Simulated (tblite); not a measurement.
## Geometry relaxation of C6H13ClOSi

System: C6H13ClOSi.
Method: GFN2-xTB geometry optimisation, gas phase (tblite 0.8.0).

It belongs to a series of runs on one base structure; here: H on Si replaced by nPr.

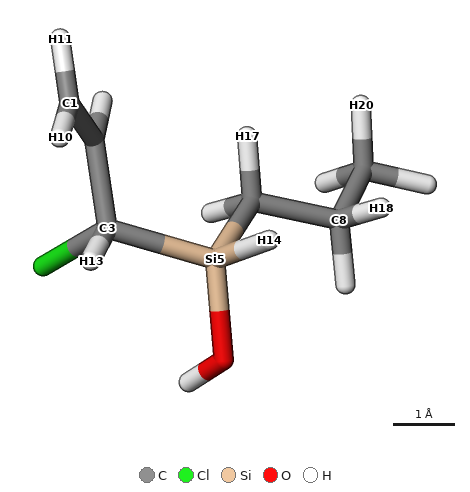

**Figure 1.** The input geometry (stick view, seen at a tilt; atoms are numbered from 1 in the order of the input). Bond lengths as drawn: C–C 1.35 to 1.53 Å, C–Cl 1.79 Å, C–H 1.08 to 1.10 Å, C–Si 1.89 to 1.90 Å, H–O 0.96 Å, H–Si 1.48 Å and O–Si 1.68 Å.

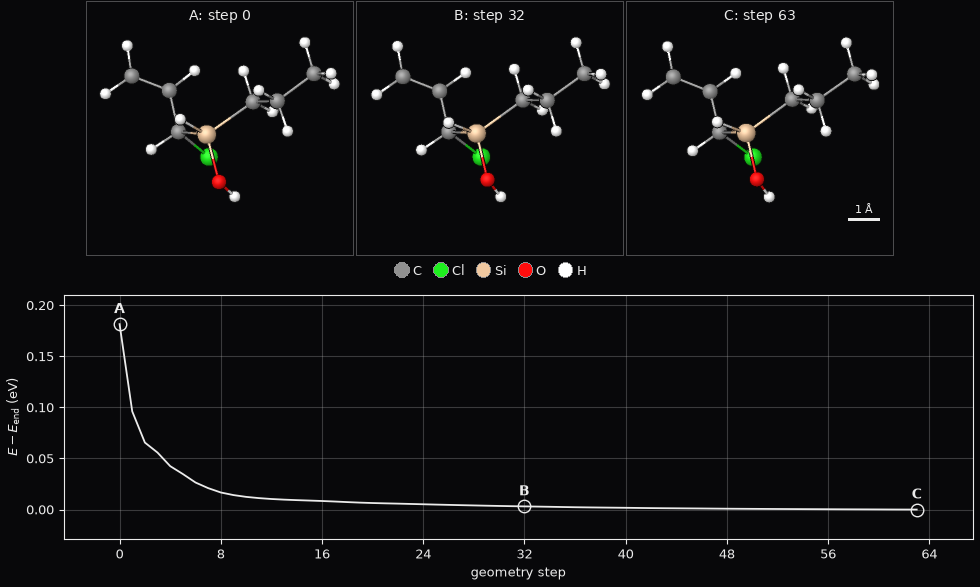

**Figure 2.** Frames of the relaxation (ball-and-stick view, seen at a tilt) above the curves, on which the letters mark them (steps are counted from 0).

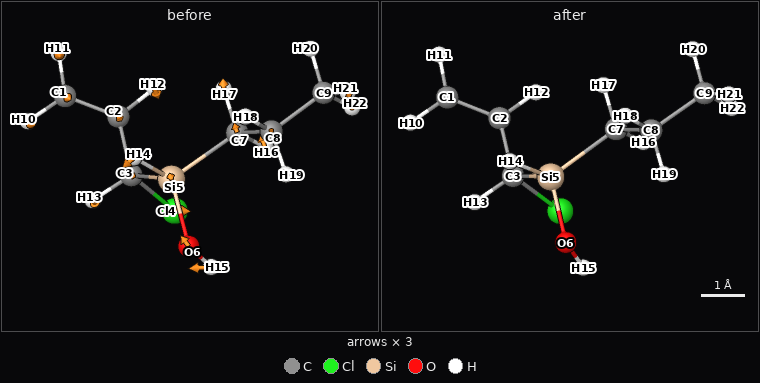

**Figure 3.** Before (left) and after (right) the relaxation, at one scale (ball-and-stick view, seen at a tilt). The orange arrows give the displacements, magnified 3 times. The largest move after the best rigid fit is that of H15, 0.18 Å. By element the largest moves are H 0.18 Å, Cl 0.14 Å, O 0.11 Å, C 0.09 Å, Si 0.07 Å. Among the contacts that change: Si5–O6 1.683 → 1.624 Å, C1–C2 1.351 → 1.322 Å, C3–Si5 1.904 → 1.929 Å, Si5–H14 1.482 → 1.458 Å. Among the angles that change: C7–Si5–H14 107.8° → 114.6°, Si5–O6–H15 115.9° → 121.5°, O6–Si5–H14 106.4° → 102.6°. The energy falls by 0.182 eV in 63 geometry steps. Largest force component: 1.4 eV/Å at the start, 0.008 eV/Å at the end. (Atoms are counted from 1 in the order of the input.)

The input that produced these results follows, with the program's output.

**Input file**
```
{"job": {"kind": "relax", "xc": "GFN2-xTB", "basis": "xTB"}, "charge": 0, "multiplicity": 1}
C      3.469300     0.522800     1.575200
C      2.455100    -0.121100     0.956400
C      2.161200    -0.024500    -0.501200
Cl     2.237400    -1.660900    -1.226700
Si     0.447900     0.683200    -0.938100
O      0.145400     0.656100    -2.593300
C     -0.915900    -0.227900    -0.006100
C     -2.328100     0.294100    -0.252500
C     -3.359300    -0.498300     0.543000
H      4.122500     1.191600     1.041100
H      3.636800     0.394900     2.638100
H      1.835100    -0.794800     1.566000
H      2.908600     0.575000    -1.009900
H      0.404200     2.106700    -0.527900
H      0.204400    -0.205500    -3.016300
H     -0.867400    -1.290600    -0.261600
H     -0.692100    -0.159500     1.071900
H     -2.405200     1.344300     0.015300
H     -2.580600     0.220000    -1.317400
H     -3.167100    -0.412400     1.622700
H     -4.372800    -0.102400     0.350800
H     -3.349500    -1.552300     0.269700
```

The first line tells a small driver script what to run in tblite; the rest is the geometry in Å.

Command:
```bash
OMP_NUM_THREADS=1 python <driver script> task.json out
```

**What the program printed**
```
step      E/eV     max force
  0    -811.63568    1.661
  1    -811.72106    1.182
  2    -811.75158    0.513
  3    -811.76141    0.316
  4    -811.77467    0.285
  5    -811.78238    0.240
  6    -811.79069    0.239
  7    -811.79619    0.177
  8    -811.80046    0.134
  9    -811.80300    0.108
 10    -811.80476    0.079
 11    -811.80596    0.074
 12    -811.80684    0.065
 13    -811.80747    0.073
 14    -811.80795    0.059
 15    -811.80837    0.045
 16    -811.80880    0.058
 17    -811.80931    0.072
 18    -811.80988    0.064
 19    -811.81039    0.043
 20    -811.81079    0.040
 21    -811.81110    0.052
 22    -811.81138    0.051
 23    -811.81169    0.037
 24    -811.81200    0.037
 25    -811.81231    0.042
 26    -811.81260    0.053
 27    -811.81288    0.038
 28    -811.81314    0.035
 29    -811.81340    0.036
 30    -811.81365    0.058
 31    -811.81388    0.057
 32    -811.81408    0.036
 33    -811.81427    0.036
 34    -811.81447    0.056
 35    -811.81469    0.060
 36    -811.81490    0.043
 37    -811.81506    0.029
 38    -811.81520    0.029
 39    -811.81533    0.031
 40    -811.81546    0.033
 41    -811.81561    0.025
 42    -811.81575    0.026
 43    -811.81586    0.028
 44    -811.81595    0.019
 45    -811.81604    0.021
 46    -811.81613    0.025
 47    -811.81624    0.037
 48    -811.81634    0.032
 49    -811.81642    0.025
 50    -811.81649    0.024
 51    -811.81656    0.026
 52    -811.81663    0.030
 53    -811.81669    0.019
 54    -811.81675    0.017
 55    -811.81680    0.017
 56    -811.81686    0.023
 57    -811.81692    0.020
 58    -811.81697    0.015
 59    -811.81701    0.016
 60    -811.81706    0.020
 61    -811.81712    0.021
 62    -811.81716    0.012
 63    -811.81718    0.010
```

**Trajectory as extended XYZ (Å, eV, eV/Å), 5 of the 64 frames kept, from step=0 to step=63**
```
22
Properties=species:S:1:pos:R:3:forces:R:3 step=0 energy=-811.63568
C     3.4693    0.5228    1.5752   -1.2510  -0.7730  -0.6080
C     2.4551   -0.1211    0.9564    1.0670   0.3960   0.8560
C     2.1612   -0.0245   -0.5012    0.0150   0.0950   0.4890
Cl    2.2374   -1.6609   -1.2267    0.0560  -0.2300  -0.0780
Si    0.4479    0.6832   -0.9381   -0.8930   0.7940  -1.1540
O     0.1454    0.6561   -2.5933    0.4580  -0.2250   1.3750
C    -0.9159   -0.2279   -0.0061    0.1800  -0.1940   0.4380
C    -2.3281    0.2941   -0.2525   -0.1460  -0.2810  -0.2140
C    -3.3593   -0.4983    0.5430   -0.4740   0.2480   0.2820
H     4.1225    1.1916    1.0411    0.0080  -0.0320   0.0310
H     3.6368    0.3949    2.6381   -0.0300   0.1080  -0.2860
H     1.8351   -0.7948    1.5660    0.2040   0.3260  -0.5530
H     2.9086    0.5750   -1.0099    0.2910  -0.0380   0.0050
H     0.4042    2.1067   -0.5279    0.1420  -0.2840  -0.3160
H     0.2044   -0.2055   -3.0163   -0.0100   0.2570   0.0160
H    -0.8674   -1.2906   -0.2616   -0.1680  -0.0030   0.0780
H    -0.6921   -0.1595    1.0719   -0.1970  -0.0750  -0.2920
H    -2.4052    1.3443    0.0153    0.1360   0.1150   0.0700
H    -2.5806    0.2200   -1.3174    0.1640  -0.0010   0.1180
H    -3.1671   -0.4124    1.6227   -0.0380  -0.0640  -0.3670
H    -4.3728   -0.1024    0.3508    0.4450  -0.2060   0.0910
H    -3.3495   -1.5523    0.2697    0.0420   0.0690   0.0190
22
Properties=species:S:1:pos:R:3:forces:R:3 step=16 energy=-811.80880
C     3.4431    0.5176    1.5594    0.0120   0.0110  -0.0190
C     2.4662   -0.1288    0.9472   -0.0090   0.0190   0.0300
C     2.1606   -0.0106   -0.4946    0.0000   0.0110   0.0400
Cl    2.2138   -1.6609   -1.2246   -0.0160  -0.0430  -0.0360
Si    0.4198    0.7098   -0.9119    0.0070   0.0390   0.0220
O     0.2037    0.6717   -2.5200   -0.0200  -0.0190  -0.0050
C    -0.9185   -0.2510    0.0336    0.0210   0.0020  -0.0070
C    -2.3251    0.2782   -0.2446    0.0050  -0.0080   0.0170
C    -3.3738   -0.4958    0.5452   -0.0040  -0.0090  -0.0040
H     4.1030    1.1785    1.0219    0.0080   0.0110   0.0060
H     3.6197    0.4201    2.6176   -0.0270   0.0060  -0.0360
H     1.8194   -0.7932    1.5023   -0.0160  -0.0320   0.0030
H     2.9398    0.5565   -1.0048   -0.0070  -0.0130  -0.0070
H     0.4334    2.1437   -0.6475    0.0020   0.0120   0.0110
H     0.2313   -0.1515   -3.0045    0.0240   0.0080  -0.0200
H    -0.8863   -1.3108   -0.2317    0.0060  -0.0120  -0.0090
H    -0.7415   -0.2020    1.1083    0.0230   0.0230   0.0200
H    -2.3734    1.3352    0.0234    0.0030  -0.0100   0.0070
H    -2.5408    0.2057   -1.3119    0.0100  -0.0090  -0.0030
H    -3.1772   -0.4157    1.6123   -0.0080  -0.0050   0.0040
H    -4.3709   -0.1088    0.3513   -0.0150   0.0150  -0.0150
H    -3.3568   -1.5494    0.2726    0.0020   0.0040   0.0020
22
Properties=species:S:1:pos:R:3:forces:R:3 step=32 energy=-811.81408
C     3.4225    0.5256    1.5446   -0.0160   0.0110  -0.0020
C     2.4550   -0.1397    0.9375    0.0130  -0.0110  -0.0080
C     2.1500   -0.0240   -0.5035    0.0090  -0.0350  -0.0020
Cl    2.1536   -1.6763   -1.2375    0.0090  -0.0060  -0.0050
Si    0.4183    0.7226   -0.9067    0.0130   0.0170   0.0090
O     0.1814    0.6806   -2.5122    0.0110  -0.0070  -0.0010
C    -0.9011   -0.2457    0.0570    0.0020   0.0100   0.0000
C    -2.3106    0.2696   -0.2290   -0.0090   0.0100  -0.0050
C    -3.3766   -0.5006    0.5412    0.0060  -0.0140   0.0010
H     4.0736    1.1920    1.0020   -0.0090  -0.0020   0.0240
H     3.5908    0.4432    2.6047    0.0080   0.0030  -0.0190
H     1.8172   -0.8145    1.4920    0.0020   0.0100   0.0030
H     2.9407    0.5219   -1.0186   -0.0210  -0.0040  -0.0100
H     0.4456    2.1550   -0.6347   -0.0050   0.0030   0.0060
H     0.3088   -0.1249   -3.0110    0.0010   0.0070  -0.0050
H    -0.8550   -1.3074   -0.1993   -0.0110  -0.0030   0.0080
H    -0.7160   -0.1790    1.1294   -0.0090   0.0040   0.0210
H    -2.3655    1.3264    0.0366   -0.0020   0.0130   0.0110
H    -2.5106    0.1959   -1.2986   -0.0070  -0.0030  -0.0250
H    -3.2041   -0.4240    1.6127    0.0030   0.0100   0.0060
H    -4.3661   -0.1047    0.3234    0.0040  -0.0030   0.0050
H    -3.3621   -1.5537    0.2691    0.0100  -0.0100  -0.0100
22
Properties=species:S:1:pos:R:3:forces:R:3 step=47 energy=-811.81624
C     3.4042    0.5365    1.5324    0.0110  -0.0030   0.0100
C     2.4586   -0.1576    0.9241   -0.0050   0.0070   0.0060
C     2.1469   -0.0502   -0.5148    0.0110  -0.0310  -0.0160
Cl    2.1329   -1.7040   -1.2438   -0.0070   0.0020  -0.0020
Si    0.4229    0.7221   -0.8974   -0.0110   0.0140   0.0030
O     0.1860    0.6915   -2.5034    0.0000  -0.0120  -0.0020
C    -0.9019   -0.2291    0.0752   -0.0070   0.0070  -0.0070
C    -2.3114    0.2780   -0.2275   -0.0090  -0.0070   0.0080
C    -3.3720   -0.5072    0.5355    0.0010  -0.0060  -0.0010
H     4.0446    1.2159    0.9948   -0.0080   0.0100  -0.0060
H     3.5681    0.4590    2.5926    0.0160   0.0060   0.0180
H     1.8332   -0.8396    1.4832   -0.0030  -0.0120  -0.0030
H     2.9341    0.4881   -1.0419    0.0080   0.0090   0.0040
H     0.4598    2.1514   -0.6093    0.0130   0.0020  -0.0030
H     0.3533   -0.0994   -3.0139   -0.0100   0.0080   0.0010
H    -0.8563   -1.2958   -0.1602    0.0000   0.0060   0.0050
H    -0.7247   -0.1420    1.1484    0.0010   0.0000  -0.0090
H    -2.3779    1.3341    0.0403   -0.0020  -0.0080  -0.0060
H    -2.5002    0.2025   -1.2999   -0.0050   0.0000   0.0110
H    -3.2048   -0.4292    1.6082   -0.0030   0.0050  -0.0090
H    -4.3671   -0.1269    0.3148    0.0100  -0.0010  -0.0010
H    -3.3388   -1.5598    0.2615    0.0000   0.0030  -0.0030
22
Properties=species:S:1:pos:R:3:forces:R:3 step=63 energy=-811.81718
C     3.3952    0.5430    1.5293    0.0060  -0.0030   0.0010
C     2.4642   -0.1730    0.9233    0.0070  -0.0070  -0.0010
C     2.1476   -0.0669   -0.5154   -0.0010  -0.0020  -0.0010
Cl    2.1165   -1.7174   -1.2479   -0.0020  -0.0010   0.0070
Si    0.4300    0.7269   -0.8924   -0.0060   0.0050   0.0000
O     0.1875    0.7007   -2.4976    0.0000   0.0050   0.0000
C    -0.9031   -0.2127    0.0812    0.0030  -0.0030   0.0030
C    -2.3160    0.2806   -0.2278    0.0050   0.0010  -0.0020
C    -3.3721   -0.5141    0.5317    0.0040   0.0040  -0.0030
H     4.0118    1.2415    0.9881    0.0010   0.0040  -0.0010
H     3.5712    0.4679    2.5881   -0.0040   0.0040   0.0060
H     1.8580   -0.8728    1.4817   -0.0020  -0.0060  -0.0050
H     2.9376    0.4673   -1.0431   -0.0040   0.0020  -0.0030
H     0.4983    2.1550   -0.6047   -0.0070   0.0040   0.0010
H     0.3472   -0.0879   -3.0135   -0.0080  -0.0040   0.0030
H    -0.8511   -1.2815   -0.1427    0.0010  -0.0040   0.0010
H    -0.7296   -0.1148    1.1539    0.0060   0.0000   0.0040
H    -2.3937    1.3363    0.0377   -0.0010   0.0010   0.0000
H    -2.5012    0.2020   -1.3003    0.0000  -0.0030  -0.0020
H    -3.2120   -0.4323    1.6050    0.0020   0.0020  -0.0030
H    -4.3691   -0.1429    0.3050    0.0020  -0.0040  -0.0030
H    -3.3276   -1.5668    0.2594    0.0000   0.0050  -0.0010
```

**Key numbers**

| quantity | value |
| --- | --- |
| outcome | converged |
| total energy | −811.8172 eV |
| hardware | 1 CPU thread, shared host |
| wall time | 1.1 s |
| peak memory | 0.18 GiB |

Hardware used: one thread of Intel Xeon at 2.7 GHz. The machine was shared with other jobs.
